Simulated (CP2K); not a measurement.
# Core excitations of phenol, part 2 of 2

Wanted: line positions and strengths at the C K edge of phenol.

CP2K 2026.2; core excitations of phenol by linear-response TDDFT with core-valence separation.

So far. Step 2 (Geometry): The optimisation converged. Bond lengths (Å): O1–C2 1.379, C2–C3 1.400, C2–C7 1.400, C3–C4 1.396, C4–C5 1.400, C5–C6 1.398, C6–C7 1.397, O–H 0.973, C–H 1.089 to 1.092.

## 4. GW2X correction, C K edge

Level of this step: core excitations by linear-response TDDFT with core-valence separation, all-electron GAPW, PBEh(45%), GW2X correction of the core level (CP2K).

Changed: GW2X switched on. The orbitals of the earlier run with this functional and basis are copied in, so most of the SCF is skipped.

Input file run.inp:

```
&GLOBAL
  PROJECT mol
  RUN_TYPE ENERGY
  PRINT_LEVEL LOW
  PREFERRED_DIAG_LIBRARY SCALAPACK
&END GLOBAL
&FORCE_EVAL
  &DFT
    BASIS_SET_FILE_NAME EMSL_BASIS_SETS
    POTENTIAL_FILE_NAME POTENTIAL
    AUTO_BASIS RI_XAS MEDIUM
    CHARGE 0
    &MGRID
      CUTOFF 300
      REL_CUTOFF 50
      NGRIDS 5
    &END MGRID
    &QS
      METHOD GAPW
    &END QS
    &POISSON
      PERIODIC NONE
      PSOLVER WAVELET
    &END POISSON
    &SCF
      SCF_GUESS RESTART
      EPS_SCF 1.0E-07
      MAX_SCF 60
    &END SCF
    &XC
      &XC_FUNCTIONAL
        &HYB_GGA_XC_PBEH
          _BETA 0.45
        &END HYB_GGA_XC_PBEH
      &END XC_FUNCTIONAL
      &HF
        FRACTION 0.45
        &MEMORY
          MAX_MEMORY 6000
        &END MEMORY
      &END HF
    &END XC
    &XAS_TDP
      &DONOR_STATES
        DEFINE_EXCITED BY_INDEX
        ATOM_LIST 2 3 4 5
        STATE_TYPES 1s 1s 1s 1s
        N_SEARCH 7
        LOCALIZE
      &END DONOR_STATES
      TAMM_DANCOFF T
      N_EXCITED 30
      GRID C 150 200
      &KERNEL
        RI_REGION 3
        &XC_FUNCTIONAL
          &HYB_GGA_XC_PBEH
            _BETA 0.45
          &END HYB_GGA_XC_PBEH
        &END XC_FUNCTIONAL
        &EXACT_EXCHANGE
          FRACTION 0.45
        &END EXACT_EXCHANGE
      &END KERNEL
      &GW2X
      &END GW2X
    &END XAS_TDP
    &LOCALIZE
    &END LOCALIZE
  &END DFT
  &SUBSYS
    &CELL
      ABC 14 14 14
      PERIODIC NONE
    &END CELL
    &TOPOLOGY
      &CENTER_COORDINATES
      &END CENTER_COORDINATES
    &END TOPOLOGY
    &COORD
      O     2.455066   -0.393428   -0.355547
      C     1.105488   -0.188390   -0.162803
      C     0.232012   -1.209105   -0.557007
      C    -1.142463   -1.037197   -0.385478
      C    -1.653354    0.138858    0.175897
      C    -0.771582    1.149028    0.569868
      C     0.606365    0.990063    0.403889
      H     2.933232    0.387361   -0.025623
      H     0.640781   -2.119669   -0.993709
      H    -1.821022   -1.832257   -0.695462
      H    -2.727173    0.264883    0.305460
      H    -1.153351    2.070305    1.009710
      H     1.296001    1.779547    0.710805
    &END COORD
    &KIND O
      BASIS_SET aug-cc-pVDZ
      POTENTIAL ALL
    &END KIND
    &KIND C
      BASIS_SET aug-cc-pVDZ
      POTENTIAL ALL
    &END KIND
    &KIND H
      BASIS_SET aug-cc-pVDZ
      POTENTIAL ALL
    &END KIND
  &END SUBSYS
&END FORCE_EVAL
```

Run with:

```console
$ OMP_NUM_THREADS=4 cp2k.psmp -i run.inp -o run.out
```

Numbers of over 12 decimals in the logs are rounded to 6 here.

The program printed:

```text
 [... SCF ...]
 Total energy:                                              -307.178194
 [...]
  # Start of calculations for donor state of type 1s for atom   3 of kind C
    The following localized MO(s) have been associated with the donor state(s)
    based on the overlap with the components of a minimal STO basis:
                                             Spin   MO index     overlap(sum)
                                                1          6          0.97753
    The next best overlap for spin 1 is 0.00000 for MO with index    1
    Mulliken population analysis retricted to the associated MO(s) yields:
                                                  Spin  MO index     charge
                                                     1         6      0.976
    - GW2X correction for donor MO with spin  1 and MO index    6:
                             iteration                convergence (eV)
                                     1                       11.133668
                                     2                        2.201503
                                     3                        0.032475
                                     4                        0.000006
      Final GW2X shift for this donor MO (eV):   5.736546
    Calculations done:
    First singlet XAS excitation energy (eV):                287.220379
    Ionization potentials for XPS (GW2X):                    291.728101
  # Start of calculations for donor state of type 1s for atom   4 of kind C
    The following localized MO(s) have been associated with the donor state(s)
    based on the overlap with the components of a minimal STO basis:
                                             Spin   MO index     overlap(sum)
                                                1          4          0.97890
    The next best overlap for spin 1 is 0.00000 for MO with index    1
    Mulliken population analysis retricted to the associated MO(s) yields:
                                                  Spin  MO index     charge
                                                     1         4      0.977
    - GW2X correction for donor MO with spin  1 and MO index    4:
                             iteration                convergence (eV)
[...]
Final GW2X shift for this donor MO (eV):   5.769810
    Calculations done:
    First singlet XAS excitation energy (eV):                287.179299
    Ionization potentials for XPS (GW2X):                    291.962010
  # Computing the RI 3-center Exchange integrals for batch    2(/   2) of 2 atoms of kind: C
  # Start of calculations for donor state of type 1s for atom   2 of kind C
    The following localized MO(s) have been associated with the donor state(s)
    based on the overlap with the components of a minimal STO basis:
                                             Spin   MO index     overlap(sum)
                                                1          2          0.98322
    The next best overlap for spin 1 is 0.00000 for MO with index    1
    Mulliken population analysis retricted to the associated MO(s) yields:
                                                  Spin  MO index     charge
                                                     1         2      0.982
    - GW2X correction for donor MO with spin  1 and MO index    2:
                             iteration                convergence (eV)
[...]
Final GW2X shift for this donor MO (eV):   5.679643
    Calculations done:
    First singlet XAS excitation energy (eV):                288.856214
    Ionization potentials for XPS (GW2X):                    293.513822
  # Start of calculations for donor state of type 1s for atom   5 of kind C
    The following localized MO(s) have been associated with the donor state(s)
    based on the overlap with the components of a minimal STO basis:
                                             Spin   MO index     overlap(sum)
                                                1          7          0.97679
    The next best overlap for spin 1 is 0.00000 for MO with index    1
    Mulliken population analysis retricted to the associated MO(s) yields:
                                                  Spin  MO index     charge
                                                     1         7      0.975
    - GW2X correction for donor MO with spin  1 and MO index    7:
                             iteration                convergence (eV)
[...]
3                        0.032746
                                     4                        0.000006
      Final GW2X shift for this donor MO (eV):   5.751625
    Calculations done:
    First singlet XAS excitation energy (eV):                287.411022
    Ionization potentials for XPS (GW2X):                    291.692638
  !===========================================================================!
  !     End of TDDFPT driven X-rays absorption spectroscopy calculations      !
  !===========================================================================!
 ENERGY| Total FORCE_EVAL ( QS ) energy [hartree]           -305.584686
```

Elapsed: 31 s, on 4 threads of Arm Neoverse V2, shared host; peak memory 3 GiB; 89 s of CPU time.

The closing ENERGY line (-305.585 Ha) differs from the SCF total energy (-307.178 Ha); it is printed after the GW2X step and isn't used here.

Against PBEh(45%) in aug-cc-pVDZ, the leading lines move by +5.68 eV (C2, to 288.86), +5.74 eV (C3, to 287.22), +5.77 eV (C4, to 287.18) and +5.75 eV (C5, to 287.41).

```tsv
atom	GW2X shift (eV)	core ionisation energy (eV)	leading line (eV)	term value (eV)
C2	5.68	293.51	288.86	4.65
C3	5.74	291.73	287.22	4.51
C4	5.77	291.96	287.18	4.78
C5	5.75	291.69	287.41	4.28
```

## 5. Another basis, C K edge

Changed: basis from aug-cc-pVDZ to 6-311G**.

Input file run.inp:

```
&GLOBAL
  PROJECT mol
  RUN_TYPE ENERGY
  PRINT_LEVEL LOW
  PREFERRED_DIAG_LIBRARY SCALAPACK
&END GLOBAL
&FORCE_EVAL
  &DFT
    BASIS_SET_FILE_NAME EMSL_BASIS_SETS
    POTENTIAL_FILE_NAME POTENTIAL
    AUTO_BASIS RI_XAS MEDIUM
    CHARGE 0
    &MGRID
      CUTOFF 300
      REL_CUTOFF 50
      NGRIDS 5
    &END MGRID
    &QS
      METHOD GAPW
    &END QS
    &POISSON
      PERIODIC NONE
      PSOLVER WAVELET
    &END POISSON
    &SCF
      SCF_GUESS ATOMIC
      EPS_SCF 1.0E-07
      MAX_SCF 60
    &END SCF
    &XC
      &XC_FUNCTIONAL
        &HYB_GGA_XC_PBEH
          _BETA 0.45
        &END HYB_GGA_XC_PBEH
      &END XC_FUNCTIONAL
      &HF
        FRACTION 0.45
        &MEMORY
          MAX_MEMORY 6000
        &END MEMORY
      &END HF
    &END XC
    &XAS_TDP
      &DONOR_STATES
        DEFINE_EXCITED BY_INDEX
        ATOM_LIST 2 3 4 5
        STATE_TYPES 1s 1s 1s 1s
        N_SEARCH 7
        LOCALIZE
      &END DONOR_STATES
      TAMM_DANCOFF T
      N_EXCITED 30
      GRID C 150 200
      &KERNEL
        RI_REGION 3
        &XC_FUNCTIONAL
          &HYB_GGA_XC_PBEH
            _BETA 0.45
          &END HYB_GGA_XC_PBEH
        &END XC_FUNCTIONAL
        &EXACT_EXCHANGE
          FRACTION 0.45
        &END EXACT_EXCHANGE
      &END KERNEL
    &END XAS_TDP
    &LOCALIZE
    &END LOCALIZE
  &END DFT
  &SUBSYS
    &CELL
      ABC 14 14 14
      PERIODIC NONE
    &END CELL
    &TOPOLOGY
      &CENTER_COORDINATES
      &END CENTER_COORDINATES
    &END TOPOLOGY
    &COORD
      O     2.455066   -0.393428   -0.355547
      C     1.105488   -0.188390   -0.162803
      C     0.232012   -1.209105   -0.557007
      C    -1.142463   -1.037197   -0.385478
      C    -1.653354    0.138858    0.175897
      C    -0.771582    1.149028    0.569868
      C     0.606365    0.990063    0.403889
      H     2.933232    0.387361   -0.025623
      H     0.640781   -2.119669   -0.993709
      H    -1.821022   -1.832257   -0.695462
      H    -2.727173    0.264883    0.305460
      H    -1.153351    2.070305    1.009710
      H     1.296001    1.779547    0.710805
    &END COORD
    &KIND O
      BASIS_SET 6-311G**
      POTENTIAL ALL
    &END KIND
    &KIND C
      BASIS_SET 6-311G**
      POTENTIAL ALL
    &END KIND
    &KIND H
      BASIS_SET 6-311G**
      POTENTIAL ALL
    &END KIND
  &END SUBSYS
&END FORCE_EVAL
```

The program printed:

```text
 [... SCF ...]
 Total energy:                                              -307.206738
 [...]
  # Start of calculations for donor state of type 1s for atom   3 of kind C
    The following localized MO(s) have been associated with the donor state(s)
    based on the overlap with the components of a minimal STO basis:
                                             Spin   MO index     overlap(sum)
                                                1          6          0.99902
[...]
Mulliken population analysis retricted to the associated MO(s) yields:
                                                  Spin  MO index     charge
                                                     1         7      1.000
    Calculations done:
    First singlet XAS excitation energy (eV):                281.432159
  !===========================================================================!
  !     End of TDDFPT driven X-rays absorption spectroscopy calculations      !
  !===========================================================================!
 ENERGY| Total FORCE_EVAL ( QS ) energy [hartree]           -307.206738
```

Run time: 40 s. Hardware: 4 threads; peak memory 2 GiB; 95 s of CPU time.

Against PBEh(45%) in aug-cc-pVDZ, the leading lines move by -0.20 eV (C2, to 282.98), -0.22 eV (C3, to 281.26), -0.25 eV (C4, to 281.16) and -0.23 eV (C5, to 281.43); the strength of C2's goes from 0.0624 to 0.0651. The next line of C2 over the strength cut lies 3.43 eV higher, against 2.78.

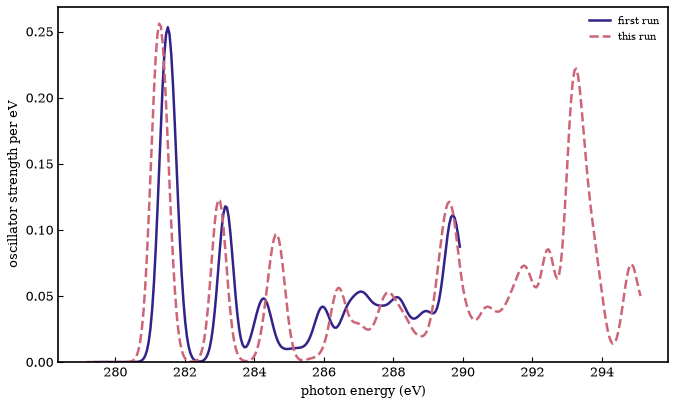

This run beside the first.

## 6. A changed run, C K edge

In this try the input is made faulty on purpose, to show what that does.

Input file run.inp:

```
&GLOBAL
  PROJECT mol
  RUN_TYPE ENERGY
  PRINT_LEVEL LOW
  PREFERRED_DIAG_LIBRARY SCALAPACK
&END GLOBAL
&FORCE_EVAL
  &DFT
    BASIS_SET_FILE_NAME EMSL_BASIS_SETS
    POTENTIAL_FILE_NAME POTENTIAL
    AUTO_BASIS RI_XAS MEDIUM
    CHARGE 0
    &MGRID
      CUTOFF 300
      REL_CUTOFF 50
      NGRIDS 5
    &END MGRID
    &QS
      METHOD GAPW
    &END QS
    &POISSON
      PERIODIC NONE
      PSOLVER WAVELET
    &END POISSON
    &SCF
      SCF_GUESS RESTART
      EPS_SCF 1.0E-07
      MAX_SCF 60
    &END SCF
    &XC
      &XC_FUNCTIONAL
        &HYB_GGA_XC_PBEH
          _BETA 0.45
        &END HYB_GGA_XC_PBEH
      &END XC_FUNCTIONAL
      &HF
        FRACTION 0.45
        &MEMORY
          MAX_MEMORY 6000
        &END MEMORY
      &END HF
    &END XC
    &XAS_TDP
      &DONOR_STATES
        DEFINE_EXCITED BY_INDEX
        ATOM_LIST 2 3 4 5
        STATE_TYPES 1s 1s 1s 1s
        N_SEARCH 7
        LOCALIZE
      &END DONOR_STATES
      TAMM_DANCOFF T
      N_EXCITED 2
      GRID C 150 200
      &KERNEL
        RI_REGION 3
        &XC_FUNCTIONAL
          &HYB_GGA_XC_PBEH
            _BETA 0.45
          &END HYB_GGA_XC_PBEH
        &END XC_FUNCTIONAL
        &EXACT_EXCHANGE
          FRACTION 0.45
        &END EXACT_EXCHANGE
      &END KERNEL
    &END XAS_TDP
    &LOCALIZE
    &END LOCALIZE
  &END DFT
  &SUBSYS
    &CELL
      ABC 14 14 14
      PERIODIC NONE
    &END CELL
    &TOPOLOGY
      &CENTER_COORDINATES
      &END CENTER_COORDINATES
    &END TOPOLOGY
    &COORD
      O     2.455066   -0.393428   -0.355547
      C     1.105488   -0.188390   -0.162803
      C     0.232012   -1.209105   -0.557007
      C    -1.142463   -1.037197   -0.385478
      C    -1.653354    0.138858    0.175897
      C    -0.771582    1.149028    0.569868
      C     0.606365    0.990063    0.403889
      H     2.933232    0.387361   -0.025623
      H     0.640781   -2.119669   -0.993709
      H    -1.821022   -1.832257   -0.695462
      H    -2.727173    0.264883    0.305460
      H    -1.153351    2.070305    1.009710
      H     1.296001    1.779547    0.710805
    &END COORD
    &KIND O
      BASIS_SET aug-cc-pVDZ
      POTENTIAL ALL
    &END KIND
    &KIND C
      BASIS_SET aug-cc-pVDZ
      POTENTIAL ALL
    &END KIND
    &KIND H
      BASIS_SET aug-cc-pVDZ
      POTENTIAL ALL
    &END KIND
  &END SUBSYS
&END FORCE_EVAL
```

The program printed:

```text
 [... SCF ...]
 Total energy:                                              -307.178194
 [...]
  # Start of calculations for donor state of type 1s for atom   3 of kind C
    The following localized MO(s) have been associated with the donor state(s)
    based on the overlap with the components of a minimal STO basis:
                                             Spin   MO index     overlap(sum)
                                                1          6          0.97753
[...]
Mulliken population analysis retricted to the associated MO(s) yields:
                                                  Spin  MO index     charge
                                                     1         7      0.975
    Calculations done:
    First singlet XAS excitation energy (eV):                281.659397
  !===========================================================================!
  !     End of TDDFPT driven X-rays absorption spectroscopy calculations      !
  !===========================================================================!
 ENERGY| Total FORCE_EVAL ( QS ) energy [hartree]           -307.178194
```

Wall time 30 s (4 threads); peak memory 2.8 GiB; 87 s of CPU time.

The input has a fault: far too few excited states. Against PBEh(45%) in aug-cc-pVDZ, the leading lines stay where they were.

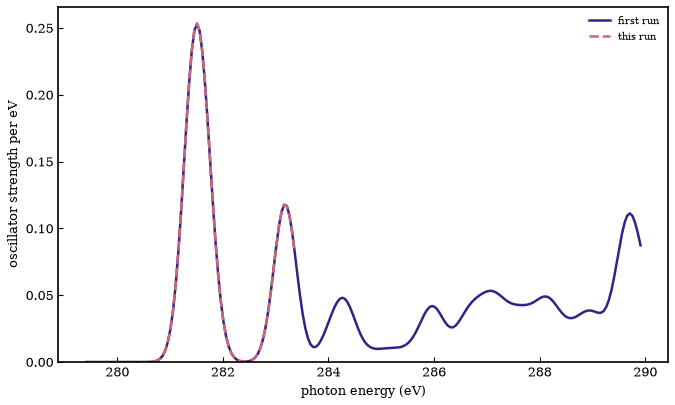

This run beside the first.

## 7. The C K edge level by level

```tsv
level	exact exchange (%)	C2 (eV)	C3 (eV)	C4 (eV)	C5 (eV)
PBEh(45%)	45	283.18	281.48	281.41	281.66
PBEh(45%) + GW2X	45	288.86	287.22	287.18	287.41
```

Leading lines.

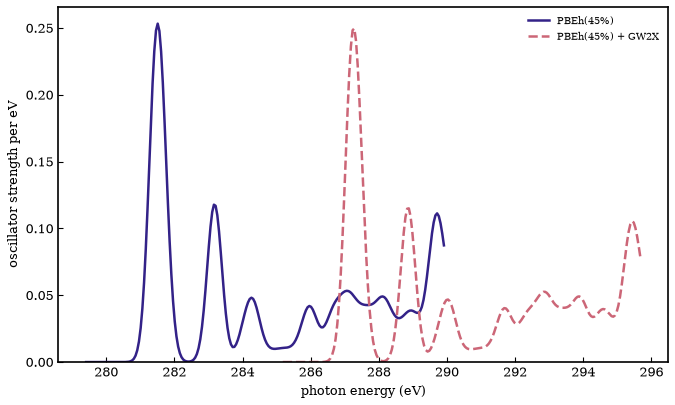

The spectrum at each level.

## 8. Results

```
C 1s ionisation energy, PBEh(45%) + GW2X  : C2 293.51, C3 291.73, C4 291.96 and C5 291.69 eV
C K edge, leading lines, PBEh(45%) + GW2X : C2 288.86 eV, C3 287.22 eV, C4 287.18 eV and C5 287.41 eV
```

**Reading.** At PBEh(45%) + GW2X the leading lines run from C4 (bonded to 2 C and H) to C2 (bonded to 2 C and O) over 1.68 eV. Not shown: PBE at the C K edge, which gave a spurious low root or one that runs against the share of exact exchange. Lines are vertical, at one geometry, with no vibrational structure. GW2X ionisation energies and lines can be off by 1 to 2 eV either way, and a good line position may hide errors that cancel. Atoms with the same bonds but other surroundings in this conformer are left out. These values hold no scalar relativity, about 0.1 eV for C 1s. Rydberg lines, and the discretised continuum above threshold, depend on the basis and the box.

[Banner, clock and machine lines of the logs are left out without a mark of their own.]

[Logs are printed without paths, hosts, clocks, repeated set-up lines and the standing remarks that a program may print on its own settings, such as how far it seeks lower states.]

[Hosts, paths, dates, database ids (printed as entryN), source tags and the programs' standing remarks are cut or masked in the printed files.]
